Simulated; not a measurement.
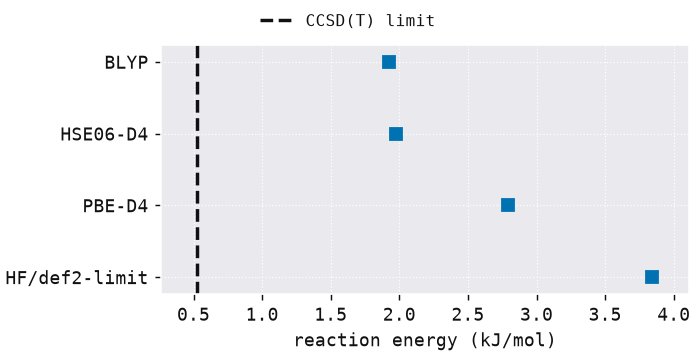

Electronic reaction energy of TiBrClF₂ ([F][Ti]([F])([Cl])[Br]) + AlH₃SeO₂ ([OH][Al]([OH])[SeH]) → TiHSeClF₂ ([F][Ti]([F])([Cl])[SeH]) + AlH₂O₂Br ([OH][Al]([OH])[Br]) (SMILES in brackets) at several levels (functionals in def2-TZVPP unless a basis is named), isolated molecules at PBE0-D4 triple-zeta geometries, minima by their frequencies, no zero-point or thermal terms. The line is frozen-core CCSD(T) at the basis limit (MP2 extrapolated from triple and quadruple zeta, plus CCSD(T) less MP2 in a smaller set). No dispersion term is added to BLYP.

What range do the values span, the line included?

Answer. From 0.5 kJ/mol (CCSD(T) limit) to 3.8 kJ/mol (HF/def2-limit).

What do zero-point energy and temperature add?

Answer. Zero-point change −0.1 kJ/mol; at 298.15 K and 1 bar the CCSD(T) limit plus thermal terms gives an enthalpy of reaction of 0.3 and a free energy of 2.1 kJ/mol (harmonic PBE0-D4 modes, ideal gas).

Caveats: no scalar relativity up to krypton; outer-core shells are correlated without core-valence functions, which makes the correlated values less sure.
